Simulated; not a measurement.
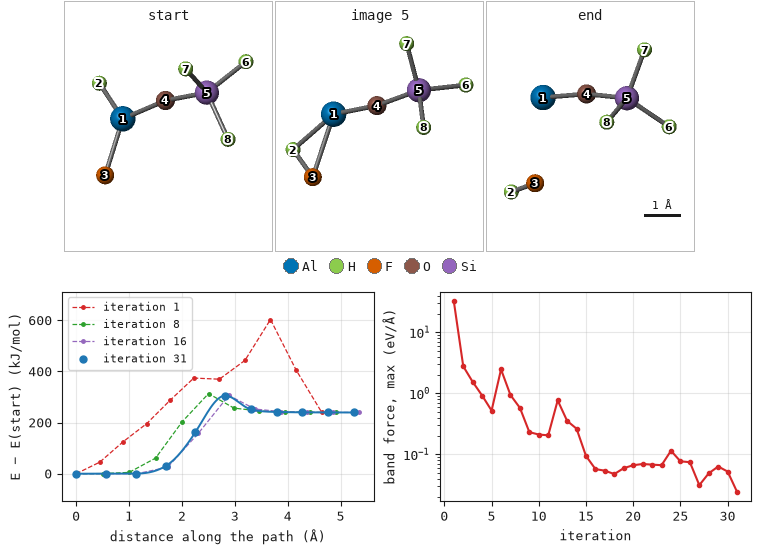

A nudged-elastic-band calculation for AlSiH$_{4}$OF. Images are numbered from 0 (start) to 10 (end). The plot follows the band through its iterations. A ball-and-stick model, seen from a free direction.

These are results of an electronic-structure code, RKS PBE0-D4/6-31G*, not measurements. Settings: 9 movable images; climbing image; force threshold 0.03 eV/Å; iteration limit 60; starting path through a guess of the saddle point.

### Did the band converge, and can the barrier be trusted?

The result is final at these settings. The band converged in 31 iterations. The largest component of the band force went from 32 to 0.024 eV/Å. The climbing image converged on the top of the path. Its vibrational analysis gives one imaginary mode (1251i cm⁻¹), as a transition state must have. The first iteration put the highest image at 603.3 kJ/mol. The highest point, image 5, lies 305.4 kJ/mol above the start and 65.9 kJ/mol above the end; the end is at +239.5 kJ/mol relative to the start.

Cost: 5.7 min on 1 thread of AMD EPYC 9R45 96-Core Processor (Zen 5), on a shared host, peak memory 0.2 GiB.
